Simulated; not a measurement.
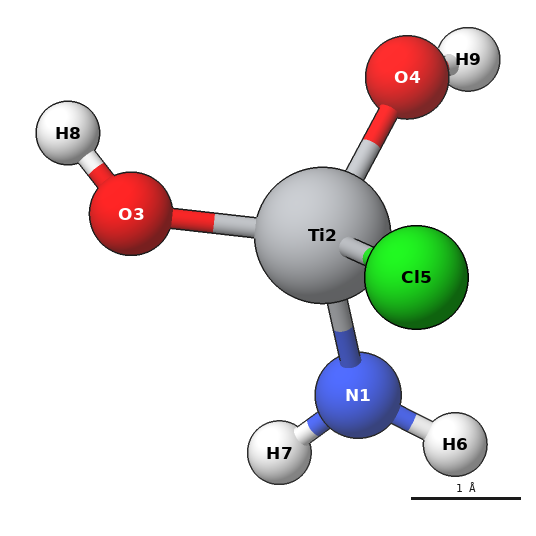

Orthographic view with a scale bar. Charge 0, singlet. Computed geometry: PBE0-D4/def2-TZVP optimisation.

Give an XYZ file in the frame of the picture: x to the right, y up, z towards the viewer, origin at the mean of the atomic positions.

```xyz
9
ClH4NO2Ti
N    0.33  -1.30  -0.65
Ti   0.00   0.17   0.44
O   -1.77   0.37   0.48
O    0.78   1.63  -0.23
Cl   0.86  -0.21   2.46
H    1.22  -1.76  -0.75
H   -0.40  -1.83  -1.10
H   -2.36   1.12   0.34
H    1.34   1.80  -0.99
```

The PBE0-D4/def2-TZVP relaxation behind this (9 atoms in its input) took 15 s of wall time on one NVIDIA H100 GPU, with 2 threads of AMD EPYC 7R13. The host and GPU were shared, and the program was a development build.
